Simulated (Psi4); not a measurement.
**Single-point calculation, with input and output: SiNH3Cl2**

System: SiNH3Cl2, SMILES N[SiH](Cl)Cl.
Method: TPSSh/def2-SVPD, RKS (Psi4 1.11).

The run did not end well. The geometry comes from this level: PBE0-D4/def2-TZVP.

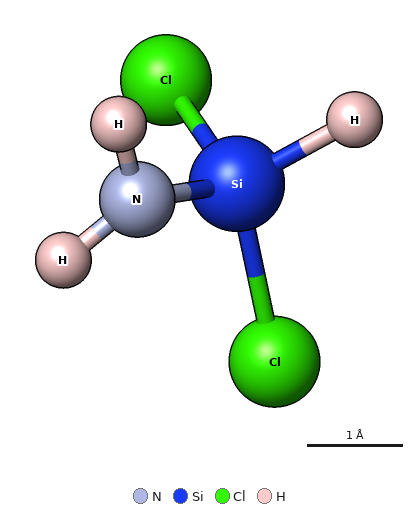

**Figure 1.** The input geometry (ball-and-stick view, seen at a tilt). Bond lengths as drawn: Cl–Si 2.04 to 2.06 Å, H–N 1.01 Å, H–Si 1.47 Å and N–Si 1.69 Å.

The input (calc.dat):
```
memory 1600 mb

molecule {
  0 1
  N     -0.051800     1.099600    -0.066300
  Si     0.221700    -0.569500    -0.034800
  Cl     0.681000    -1.079600     1.887200
  Cl    -1.383000    -1.725700    -0.595200
  H     -0.591000     1.544900     0.658900
  H     -0.138200     1.580900    -0.947500
  H      1.322600    -0.918600    -0.947800
  symmetry c1
}

set {
  basis    def2-SVPD
  scf_type df
  soscf    true
}

result, w = energy('tpssh', return_wfn=True)
```

Launch command:
```bash
psi4 -n 1 calc.dat calc.out
```

What the program printed:
```
Psi4 1.11 release

   => Loading Basis Set <=

    Name: DEF2-SVPD
    Role: ORBITAL
    Keyword: BASIS

         ---------------------------------------------------------
                                   SCF
                              RKS Reference
                        1 Threads,   1525 MiB Core
         ---------------------------------------------------------

  ==> Geometry <==

    Molecular point group: c1
    Full point group: C1

    Geometry (in Angstrom), charge = 0, multiplicity = 1:

       Center              X                  Y                   Z               Mass
    ------------   -----------------  -----------------  -----------------  -----------------
         N            0.108916687167     1.938365790166    -0.431979920632    14.003074004430
         SI           0.382416687167     0.269265790166    -0.400479920632    27.976926534650
         CL           0.841716687167    -0.240834209834     1.521520079368    34.968852682000
         CL          -1.222283312833    -0.886934209834    -0.960879920632    34.968852682000
         H           -0.430283312833     2.383665790166     0.293220079368     1.007825032230
         H            0.022516687167     2.419665790166    -1.313179920632     1.007825032230
         H            1.483316687167    -0.079834209834    -1.313479920632     1.007825032230

  Running in c1 symmetry.

  Rotational constants: A =      0.14912  B =      0.08306  C =      0.05797 [cm^-1]
  Rotational constants: A =   4470.62806  B =   2490.00744  C =   1737.99678 [MHz]
  Nuclear repulsion =  277.955799446983349

  Charge       = 0
  Multiplicity = 1
  Electrons    = 58
  Nalpha       = 29
  Nbeta        = 29

  ==> Algorithm <==

  SCF Algorithm Type is DF.
  DIIS enabled.
  MOM disabled.
  Fractional occupation disabled.
  Guess Type is SAD.
  Energy threshold   = 1.00e-06
  Density threshold  = 1.00e-06
  Integral threshold = 1.00e-12

  ==> Primary Basis <==

  Basis Set: DEF2-SVPD
    Blend: DEF2-SVPD
    Number of shells: 52
    Number of basis functions: 122
    Number of Cartesian functions: 130
    Spherical Harmonics?: true
    Max angular momentum: 2

  ==> DFT Potential <==

   => LibXC <=

    Version 7.1.2

   => Composite Functional: TPSSH <=

    TPSSh Hyb-GGA Exchange-Correlation Functional

    Deriv               =              1
    GGA                 =           TRUE
    Meta                =           TRUE

    Exchange Hybrid     =           TRUE
    MP2 Hybrid          =          FALSE

   => Exchange Functionals <=

    0.9000   Tao, Perdew, Staroverov & Scuseria

   => Exact (HF) Exchange <=

    0.1000               HF

   => Correlation Functionals <=

    1.0000   Tao, Perdew, Staroverov & Scuseria

   => LibXC Density Thresholds  <==

    XC_HYB_MGGA_XC_TPSSH:  1.00E-15

   => Molecular Quadrature <=

    Radial Scheme          =       TREUTLER
    Pruning Scheme         =           NONE
    Nuclear Scheme         =       TREUTLER

    Blocking Scheme        =         OCTREE
    BS radius alpha        =              1
    Pruning alpha          =              1
    Radial Points          =             75
    Spherical Points       =            302
    Total Points           =         151477
    Total Blocks           =           1211
    Max Points             =            256
    Max Functions          =            119
    Weights Tolerance      =       1.00E-15

   => Loading Basis Set <=

    Name: (DEF2-SVPD AUX)
    Role: JKFIT
    Keyword: DF_BASIS_SCF

  ==> Integral Setup <==

  DFHelper Memory: AOs need 0.062 GiB; user supplied 0.062 GiB.
  SCF_SUBTYPE=INCORE selected. In-core MEM_DF algorithm will be used.
  Using in-core AOs.

  ==> MemDFJK: Density-Fitted J/K Matrices <==

    J tasked:                   Yes
    K tasked:                   Yes
    wK tasked:                   No
    Memory [MiB]:                63
    Algorithm:                 Core
    Schwarz Cutoff:           1E-12
    Mask sparsity (%):       1.1287
    Fitting Condition:        1E-10

   => Auxiliary Basis Set <=

  Basis Set: (DEF2-SVPD AUX)
    Blend: DEF2-UNIVERSAL-JKFIT
    Number of shells: 157
    Number of basis functions: 515
    Number of Cartesian functions: 618
    Spherical Harmonics?: true
    Max angular momentum: 4

  Cached 50.0% of DFT collocation blocks in 0.558 [GiB].

  Minimum eigenvalue in the overlap matrix is 2.5177462925E-04.
  Reciprocal condition number of the overlap matrix is 3.0381663544E-05.
    Using symmetric orthogonalization.

  ==> Pre-Iterations <==

  SCF Guess: Superposition of Atomic Densities via on-the-fly atomic UHF (no occupation information).

   -------------------------
    Irrep   Nso     Nmo
   -------------------------
     A        122     122
   -------------------------
    Total     122     122
   -------------------------

  ==> Iterations <==

                           Total Energy        Delta E     RMS |[F,P]|

   @DF-RKS iter SAD: -1266.07942127276215   -1.26608e+03   0.00000e+00
   @DF-RKS iter   1: -1265.97705809842500    1.02363e-01   6.25127e-03 DIIS/ADIIS
   @DF-RKS iter   2: -1265.52933427325888    4.47724e-01   9.41661e-03 DIIS/ADIIS

RuntimeError:
Fatal Error: Vx: RKS does not support rotated V builds for MGGA's

Printing out the relevant lines from the Psithon --> Python processed input file:
    """)
    core.IO.set_default_namespace("")
    core.set_global_option("BASIS", "def2-SVPD")
    core.set_global_option("SCF_TYPE", "df")
    core.set_global_option("SOSCF", "true")
--> result, w = energy('tpssh', return_wfn=True)

!----------------------------------------------------------------------------------!
!                                                                                  !
! Fatal Error: Vx: RKS does not support rotated V builds for MGGA's                !
!                                                                                  !
!----------------------------------------------------------------------------------!

    Psi4 run time: 0:00:09.10
```

Outcome:

```json
{"quantity": "outcome", "value": "ended with an error"}
{"quantity": "hardware", "value": "1 thread of Intel Xeon (Sapphire Rapids), 16 GiB of memory available, shared host"}
{"quantity": "wall time", "value": "11 s"}
{"quantity": "peak memory", "value": "0.85 GiB"}
```

The run ended with an error: “Fatal Error: Vx: RKS does not support rotated V builds for MGGA's”
